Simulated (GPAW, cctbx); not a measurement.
# Structure factors of CdGeAs₂ by PBE, LDA, RPBE and r²SCAN

CdGeAs₂ (space group I4̄2d, No. 122), a = 6.061 Å and c = 11.437 Å. The same cell was run with PBE, LDA, RPBE and r²SCAN in GPAW, and the bars show how far three structure factors of the conventional cell lie from those by PBE. The cell and the atoms were relaxed with PBE first. Core electrons are frozen as in free atoms, for r²SCAN as in those by PBE.

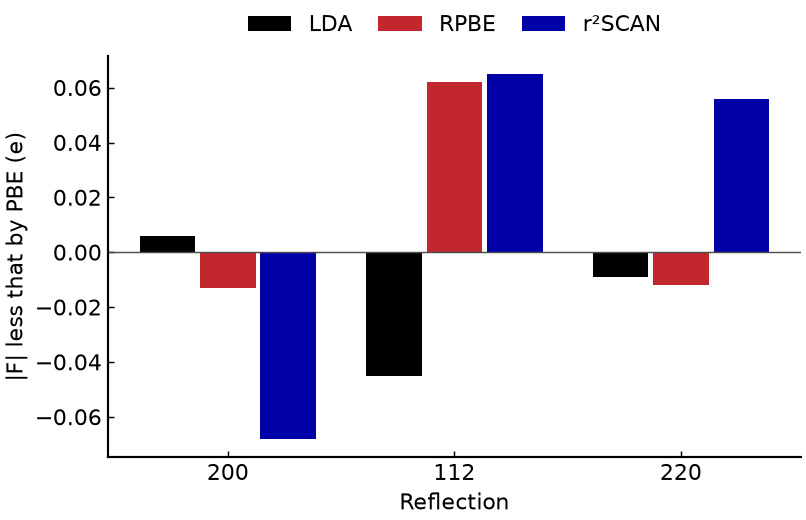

| functional | F(200) (e) | F(112) (e) | F(220) (e) |
| --- | --- | --- | --- |
| PBE | 55.310 | 359.478 | 433.422 |
| LDA | 55.316 | 359.433 | 433.413 |
| RPBE | 55.297 | 359.540 | 433.410 |
| r²SCAN | 55.242 | 359.543 | 433.478 |

The largest difference is −0.068 e, by r²SCAN on 200. For comparison, bonding itself changes |F| of 200 by −0.911 e with PBE, so the choice of functional is a small correction to it.

Unless a measurement is named, the values are calculated.

Measured cost of the runs behind these results (CdGeAs2), on shared hosts:

| program | run | level | atoms | k-mesh | cutoff | hardware | runs | wall time |
| --- | --- | --- | --- | --- | --- | --- | --- | --- |
| GPAW | SCF and density | PBE | 8 | 4×4×4 | 450 eV | 4 MPI ranks of Arm Neoverse N1 | 1 | 45 s |
| cctbx | structure factors | – | – | – | – | 1 thread of Arm Neoverse N1 | 4 | 0.48 to 0.58 s each |
| GPAW | SCF and density | LDA | 8 | 4×4×4 | 450 eV | 4 MPI ranks of Arm Neoverse N1 | 1 | 38 s |
| GPAW | SCF and density | RPBE | 8 | 4×4×4 | 450 eV | 4 MPI ranks of Arm Neoverse N1 | 1 | 47 s |
| GPAW | SCF and density | r2SCAN | 8 | 4×4×4 | 450 eV | 4 MPI ranks of Arm Neoverse N1 | 1 | 2.2 min |

Each time is that of one step. Some steps read the files of earlier runs, which need not all be listed here.
